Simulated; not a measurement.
# SrTiO3: single point

Aim: for SrTiO3, 7 runs in a chain (single point).

Program: an electronic-structure code. Level of theory: DFT HSE06, scalar-relativistic, plane waves, PAW. These are calculated values, not measurements.

### 1 The system as given

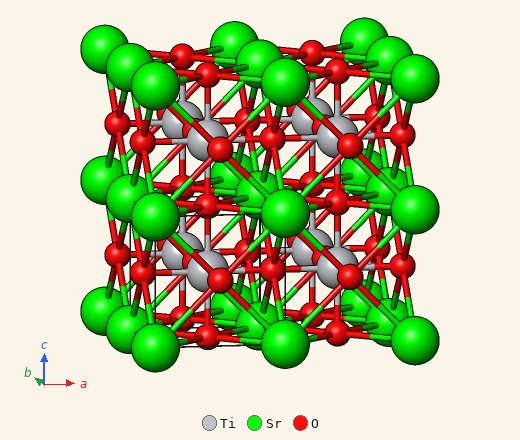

Start, viewed slightly off an axis; titanium light grey, strontium green, oxygen red. 2×2×2 cells are drawn. Atoms on the faces are drawn again on the opposite ones.

Structure file:

```
Ti Sr O
1.0
     3.90500    0.00000    0.00000
     0.00000    3.90500    0.00000
     0.00000    0.00000    3.90500
Ti Sr O
1 1 3
Direct
  0.50000 0.50000 0.50000
  0.00000 0.00000 0.00000
  0.50000 0.00000 0.50000
  0.00000 0.50000 0.50000
  0.50000 0.50000 0.00000
```

### 2 Single point: SrTiO3, no spin

input.yaml reads:

```yaml
crystal:
  lattice:
    - [3.905, 0.0, 0.0]
    - [0.0, 3.905, 0.0]
    - [0.0, 0.0, 3.905]
  atoms:
    - { symbol: Ti, position: [0.5, 0.5, 0.5] }
    - { symbol: Sr, position: [0.0, 0.0, 0.0] }
    - { symbol: O, position: [0.5, 0.0, 0.5] }
    - { symbol: O, position: [0.0, 0.5, 0.5] }
    - { symbol: O, position: [0.5, 0.5, 0.0] }
scf:
  occupations: { method: fixed }
output:
  forces: false
  stress: false
  eigenvalues: true
  eigenstates:
    kpoints: [[0, 0, 0], [0.5, 0.5, 0.5], [0, 0, 0.5], [0, 0.5, 0]]
    e_range: [-2, 5]
  write_density: true
  write_potential: true
  elf: true
  volumetric_format: npy
kpoints:
  mp_grid: { grid: [4, 4, 4] }
hamiltonian:
  xc: hse06
```

The run is started by

```bash
> dft run input.yaml --threads 4 --pin off --max-ram 12288MiB --backend cpu --events-out ev --progress --plain --runs-dir out
```

The log of the run, shortened:

```text
Warning: RAYON_NUM_THREADS=4 ignored (pool sized by the plan → 4); use --threads N
[...]
Pseudopotentials: kind: paw
Pseudopotential: Ti, paw, valence charge 12, recommended cutoff 420 eV (normal), Ti.paw
Pseudopotential: Sr, paw, valence charge 10, recommended cutoff 420 eV (normal), Sr.paw
Pseudopotential: O, paw, valence charge 6, recommended cutoff 420 eV (normal), O.paw
Functional definition: HSE06
[...]
davidson cushion auto → on  (no smearing: the cushion is to keep the highest requested band from converging to the state above it; pin scf.eigensolver.cushion to override)
Crystal: 5 atoms, lattice volume = 59.547 Å³
Basis set: ecut = 420 eV, 1189 PW (Γ)
Bands: 25, of which v1, the nominal top of the filled ones, is band 20 counted from 1 (19 counted from 0)
Symmetry: 48 space group operations
Space group: Pm-3m (ITA 221), of the structure as read, at distance tolerance 3.9e-5 Å
k-points: 10 of 64
[...]
SCF iter   1: F=—  HF=-7754.455256 eV  |F-HF|=—  |Δ(HF+E_count)|=         —  Δρ=1.61e-3  dr2=5.88e-4  ethr=1.77e-3  ⟨swp⟩=7.1  Hψ=1118  notcnv=0
[...]
SCF 1 stopped early in 2 iterations: F = -7754.456694 eV  dr2 = 1.22e-4
[...]
Frozen-core exchange: fock
[...]
SCF 2 stopped early in 6 iterations: F = -7756.184829 eV  dr2 = 2.60e-5
hybrid outer 1: dexx = +2.918e-2 eV, tail = 1.47e-4 eV
[...]
Frozen-core exchange: fock
[...]
SCF iter   4: F=-7756.183965 eV  HF=-7756.183965 eV  |F-HF|=2.06e-8  |Δ(HF+E_count)|=   1.09e-7  Δρ=7.91e-6  dr2=2.26e-8  ethr=5.06e-11  ⟨swp⟩=2.2  Hψ=1192  notcnv=0
[...]
hybrid outer 2: dexx = +2.723e-6 eV, tail = 1.13e-7 eV, Δε = 1.20e-2 eV (about 3.92e-4 eV left of the loop's levels)
NSCF: frozen V_eff on 4 k-points
hybrid SCF converged: 2 outer / 10 inner (+2 warm-up), last move |dexx| = 2.72e-6 eV, tail = 1.13e-7 eV
Stability not checked: this state was not tested for a lower state beside it, because the functional holds exact exchange (a hybrid, or Hartree-Fock), whose exchange loop this test does not read (fock_operator; see scf.lower_state_search)
Free energy (F): -7756.183965 eV
Frozen-core exchange: fock
[...]
E sigma→0 (E₀):  -7756.183965 eV
Fermi energy:    8.973830 eV
[...]
--- Band table (eV; the first three rows and the last of 10) ---
  k-point 0: bands = ["-51.7761", "-26.3875", "-26.3875", "-26.3875", "-25.5862", "-10.1310", "-9.0827", "-9.0827", "-6.3381", "-6.3381", "-6.3381", "5.8306", "5.8306", "5.8306", "7.7068", "7.7068", "7.7068", "8.5969", "8.5969", "8.5969", "12.2984", "12.2984", "12.2984", "14.7262", "14.7262"]
[...]
```

Run time: 18 s. Hardware: 4 threads of Intel Xeon Platinum 8259CL at 2.50GHz (Skylake/Cascade Lake), shared host; peak memory 1.1 GiB.

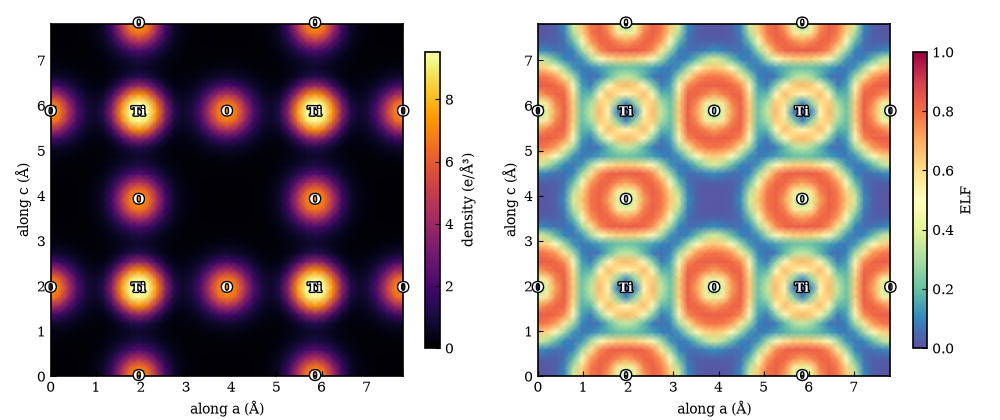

Density (left) and ELF (right) in a lattice plane of the grid's cell (edges 3.90 and 3.90 Å, at 0.500 of the third edge), which holds Ti and O. Only atoms in the plane are labelled. Both are smooth fields of the valence electrons: close to the nuclei they are not physical.

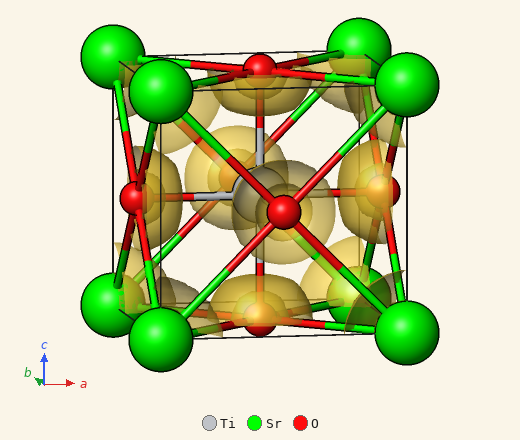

Surface of ELF = 0.77, drawn in one cell.

Maxima of ELF outside the ion cores: 0.83 in the shell around O, 0.6 Å from O.

### 3 Single point

input.yaml, as its differences from that of step 2:

```diff
@@ -6,3 +6,3 @@
   atoms:
-    - { symbol: Ti, position: [0.5, 0.5, 0.5] }
+    - { symbol: Ti, position: [0.5, 0.5, 0.5128041] }
     - { symbol: Sr, position: [0.0, 0.0, 0.0] }
@@ -20,6 +20,2 @@
     e_range: [-2, 5]
-  write_density: true
-  write_potential: true
-  elf: true
-  volumetric_format: npy
 kpoints:
```

The run is started by

```bash
> dft run input.yaml --threads 4 --pin off --max-ram 12288MiB --backend cpu --events-out ev --progress --plain --runs-dir out
```

The log of the run, shortened:

```text
Warning: RAYON_NUM_THREADS=4 ignored (pool sized by the plan → 4); use --threads N
[...]
[... 5 set-up lines as earlier in the session ...]
[...]
davidson cushion auto → on  (no smearing: the cushion is to keep the highest requested band from converging to the state above it; pin scf.eigensolver.cushion to override)
Crystal: 5 atoms, lattice volume = 59.547 Å³
Basis set: ecut = 420 eV, 1189 PW (Γ)
Bands: 25, of which v1, the nominal top of the filled ones, is band 20 counted from 1 (19 counted from 0)
Symmetry: 8 space group operations
Space group: P4mm (ITA 99), of the structure as read, at distance tolerance 3.9e-5 Å
[...]
Frozen-core exchange: fock
[...]
SCF 2 stopped early in 7 iterations: F = -7756.184168 eV  dr2 = 3.19e-6
hybrid outer 1: dexx = +2.895e-2 eV, tail = 9.22e-5 eV
[...]
Frozen-core exchange: fock
[...]
SCF iter   4: F=-7756.183307 eV  HF=-7756.183307 eV  |F-HF|=4.60e-9  |Δ(HF+E_count)|=   2.69e-8  Δρ=3.70e-6  dr2=9.51e-9  ethr=1.35e-11  ⟨swp⟩=3.1  Hψ=2251  notcnv=0
[...]
hybrid outer 2: dexx = +2.434e-6 eV, tail = 7.26e-8 eV, Δε = 4.01e-3 eV (about 1.19e-4 eV left of the loop's levels)
NSCF: frozen V_eff on 4 k-points
hybrid SCF converged: 2 outer / 11 inner (+2 warm-up), last move |dexx| = 2.43e-6 eV, tail = 7.26e-8 eV
Stability not checked: this state was not tested for a lower state beside it, because the functional holds exact exchange (a hybrid, or Hartree-Fock), whose exchange loop this test does not read (fock_operator; see scf.lower_state_search)
Free energy (F): -7756.183307 eV
Frozen-core exchange: fock
[...]
E sigma→0 (E₀):  -7756.183307 eV
Fermi energy:    8.981886 eV
[...]
--- Band table (eV; the first three rows and the last of 18) ---
[... band rows left out ...]
[...]
```

Wall time 20 s (4 threads of Intel Xeon Platinum 8259CL at 2.50GHz (Skylake/Cascade Lake), shared host); peak memory 1.3 GiB.

### 4 Single point

input.yaml, as its differences from that of step 3:

```diff
@@ -6,3 +6,3 @@
   atoms:
-    - { symbol: Ti, position: [0.5, 0.5, 0.5128041] }
+    - { symbol: Ti, position: [0.5, 0.5, 0.52560819] }
     - { symbol: Sr, position: [0.0, 0.0, 0.0] }
```

The run is started by

```bash
> dft run input.yaml --threads 4 --pin off --max-ram 12288MiB --backend cpu --events-out ev --progress --plain --runs-dir out
```

The log of the run, shortened:

```text
Warning: RAYON_NUM_THREADS=4 ignored (pool sized by the plan → 4); use --threads N
[...]
[... 5 set-up lines as earlier in the session ...]
[...]
davidson cushion auto → on  (no smearing: the cushion is to keep the highest requested band from converging to the state above it; pin scf.eigensolver.cushion to override)
Crystal: 5 atoms, lattice volume = 59.547 Å³
Basis set: ecut = 420 eV, 1189 PW (Γ)
Bands: 25, of which v1, the nominal top of the filled ones, is band 20 counted from 1 (19 counted from 0)
[... 2 set-up lines as earlier in the session ...]
[...]
Frozen-core exchange: fock
[...]
SCF 2 stopped early in 7 iterations: F = -7756.177393 eV  dr2 = 2.56e-5
hybrid outer 1: dexx = +2.812e-2 eV, tail = 1.36e-4 eV
[...]
Frozen-core exchange: fock
[...]
SCF iter   4: F=-7756.176586 eV  HF=-7756.176586 eV  |F-HF|=6.21e-9  |Δ(HF+E_count)|=   2.77e-7  Δρ=4.23e-6  dr2=1.09e-8  ethr=1.31e-9  ⟨swp⟩=3.7  Hψ=1204  notcnv=0
[...]
hybrid outer 2: dexx = +3.578e-6 eV, tail = 7.46e-8 eV, Δε = 6.44e-3 eV (about 1.71e-4 eV left of the loop's levels)
NSCF: frozen V_eff on 4 k-points
hybrid SCF converged: 2 outer / 11 inner (+2 warm-up), last move |dexx| = 3.58e-6 eV, tail = 7.46e-8 eV
Stability not checked: this state was not tested for a lower state beside it, because the functional holds exact exchange (a hybrid, or Hartree-Fock), whose exchange loop this test does not read (fock_operator; see scf.lower_state_search)
Free energy (F): -7756.176585 eV
Frozen-core exchange: fock
[...]
E sigma→0 (E₀):  -7756.176585 eV
Fermi energy:    9.005689 eV
[...]
--- Band table (eV; the first three rows and the last of 18) ---
[... band rows left out ...]
[...]
```

Run time: 20 s. Hardware: 4 threads of Intel Xeon Platinum 8259CL at 2.50GHz (Skylake/Cascade Lake), shared host; peak memory 1.3 GiB.

[end of part 1 of 2]
